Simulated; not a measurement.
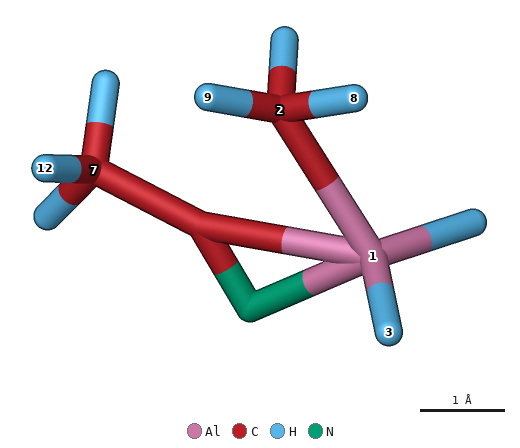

This is the input geometry for a constrained relaxation of C3H8AlN. Style: stick. Shown at a tilt.

The reaction that was planned forms Al1–N5, C2–C6 and breaks Al1–C2 (atoms numbered from 1 in input order).

The calculation used an electronic-structure code, RKS PBE0-D4/def2-SVP.

The input:
```yaml
crystal:
  periodic: [false, false, false]
  atoms:
    - {symbol: Al, position_ang: [-1.001700, -1.234000, 0.969000]}
    - {symbol: C, position_ang: [-0.303900, 0.764600, 0.878200]}
    - {symbol: H, position_ang: [-2.528900, -1.323600, 0.766600]}
    - {symbol: H, position_ang: [-0.309700, -1.951700, 2.147500]}
    - {symbol: N, position_ang: [-0.082800, -1.624500, -0.682700]}
    - {symbol: C, position_ang: [0.273800, -0.483600, -0.696500]}
    - {symbol: C, position_ang: [1.061000, 0.442600, -1.505000]}
    - {symbol: H, position_ang: [-0.984000, 0.830700, 1.753800]}
    - {symbol: H, position_ang: [-0.592200, 1.599600, 0.240000]}
    - {symbol: H, position_ang: [0.692700, 0.962400, 1.281300]}
    - {symbol: H, position_ang: [1.819400, 0.939500, -0.904700]}
    - {symbol: H, position_ang: [0.414200, 1.200000, -1.944300]}
    - {symbol: H, position_ang: [1.542200, -0.122000, -2.303200]}
basis:
  gaussian: {orbitals: def2-SVP}
hamiltonian: {xc: pbe0, dispersion: d4}
relax: {f_tol: 0.04, max_steps: 150, escape_saddle: false, constraints: [{distance: [0, 4]}, {distance: [1, 5]}, {distance: [0, 1]}]}
```

Command:
```bash
dft run in.yaml --threads 8 --pin off --events-out ev --progress --plain --max-ram 19148MiB
```

Q: Where does the constrained relaxation end?

A: The energy falls by 8.47 kJ/mol in 3 geometry steps. The largest force component left free by the constraints goes from 0.91 to 0.025 eV/Å. The atom that moves furthest after the best rigid fit is H9 (0.15 Å). Largest moves by element: H 0.15 Å, N 0.05 Å, C 0.04 Å, Al 0.04 Å. Among the contacts that change: Al1–H3 1.543 → 1.586 Å, Al1–C6 2.228 → 2.208 Å, C6–C7 1.460 → 1.477 Å, N5–C6 1.195 → 1.205 Å. Bond angles that change, for instance: Al1–C2–H9 131.4° → 124.7°, C2–Al1–H3 112.0° → 106.6°, Al1–C2–H10 117.1° → 121.3°. The run took 4.7 s on 8 threads of Intel Xeon Platinum 8488C (shared host).

Step by step:

```tsv
step	E − E(0), kJ/mol	largest force component, eV/Å
0	0.00	0.9055
1	-7.87	0.1826
2	-8.24	0.0681
3	-8.47	0.0254
```

Final geometry:

```xyz
13

Al   -0.9979   -1.2606    0.9452
C    -0.3038    0.7397    0.8651
H    -2.5681   -1.2044    0.7275
H    -0.2736   -1.9066    2.2028
N    -0.0692   -1.6753   -0.6951
C     0.2831   -0.5231   -0.6945
C     1.0672    0.4519   -1.4791
H    -0.9255    0.7880    1.7849
H    -0.7148    1.5171    0.2087
H     0.7104    1.0048    1.1906
H     1.8548    0.9126   -0.8688
H     0.4161    1.2470   -1.8674
H     1.5213   -0.0912   -2.3201
```

After the run, drawn alike:

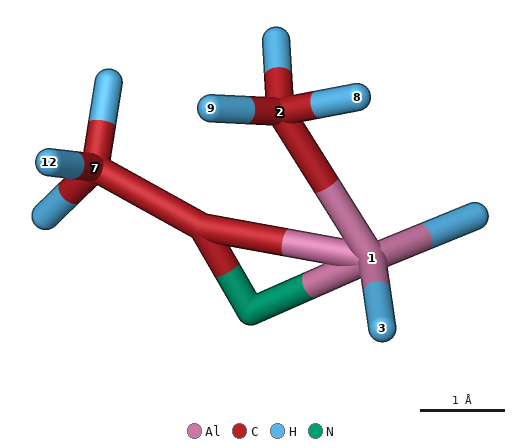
